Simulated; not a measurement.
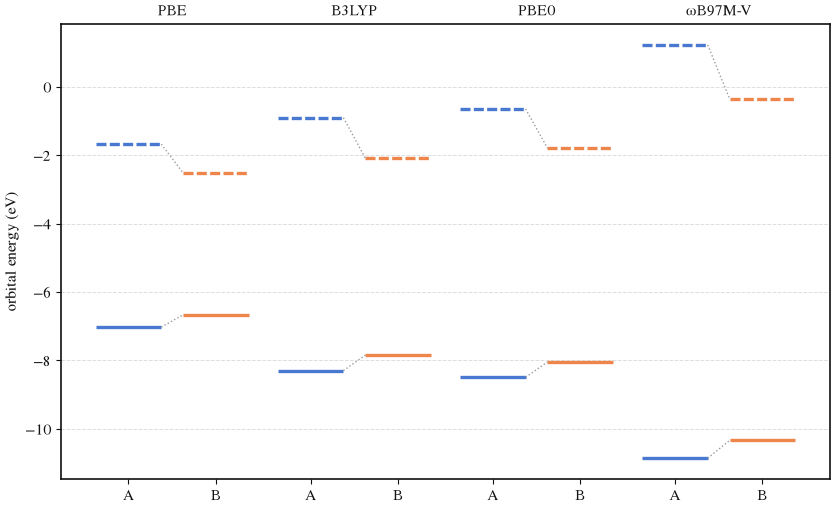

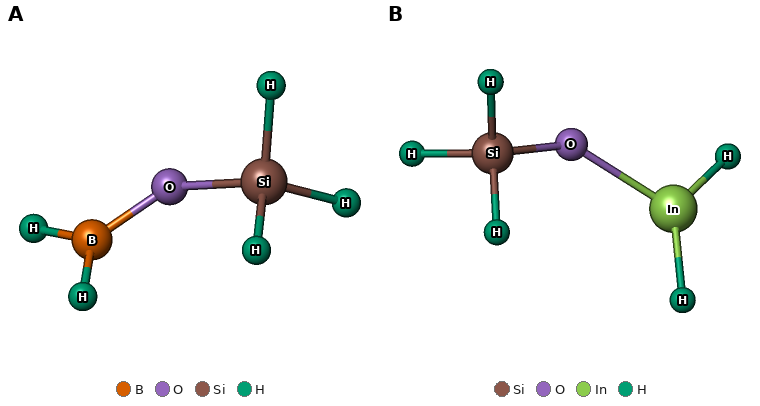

One change: A, BSiH₅O (SMILES BO[SiH3]), becomes B, InSiH₅O (SMILES [SiH3][O][InH2]). BH₂ on O is replaced by InH₂. HOMO (solid) and LUMO (dashed) computed in def2-TZVPP at PBE0-D4/def2-TZVP geometries, both minima by their frequencies, gas phase. Empty levels above zero depend strongly on the basis.

What does the change do to HOMO and LUMO?

Answer. PBE: the HOMO rises by 0.36 eV, the LUMO falls by 0.84 eV, and the separation goes from 5.35 to 4.15 eV. B3LYP: the HOMO rises by 0.45 eV, the LUMO falls by 1.18 eV, and the separation goes from 7.39 to 5.76 eV. PBE0: the HOMO rises by 0.44 eV, the LUMO falls by 1.14 eV, and the separation goes from 7.84 to 6.26 eV. ωB97M-V: the HOMO rises by 0.52 eV, the LUMO falls by 1.57 eV, and the separation goes from 12.08 to 9.99 eV.

Do the functionals agree on the effect?

Answer. They agree on the direction for both levels; the HOMO shift lies between 0.36 and 0.52 eV and the LUMO shift between −1.57 and −0.84 eV, while the separations themselves differ by up to 6.7 eV between functionals.

Caveats: core potentials past krypton; spin-orbit coupling is left out, and with In it can shift these values.
